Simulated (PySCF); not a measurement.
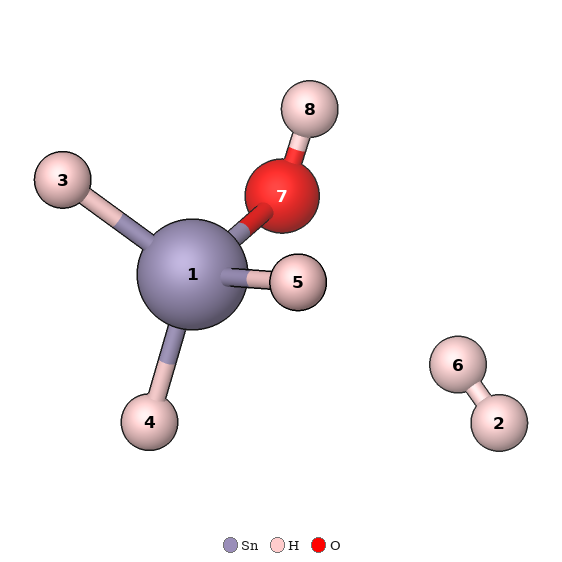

Atoms carry their numbers in the input. Computed geometry: PBE0-D4/def2-TZVP optimisation. No frequency run is at hand to confirm it as a minimum.

### What is the geometry at Sn1?

Sn1 has 4 neighbours (H3 at 1.71, H4 at 1.70, H5 at 1.71, O7 at 1.97 Å); the arrangement is tetrahedral.

### How are the neighbours of atom 7 arranged?

O7 has 2 neighbours (Sn1 at 1.97, H8 at 0.96 Å); the arrangement is bent.

The PBE0-D4/def2-TZVP run behind this (8 atoms in its input) took 4.6 min (wall time) on 4 threads of Intel Xeon at 2.5 GHz. The host was shared, so the time is rough.
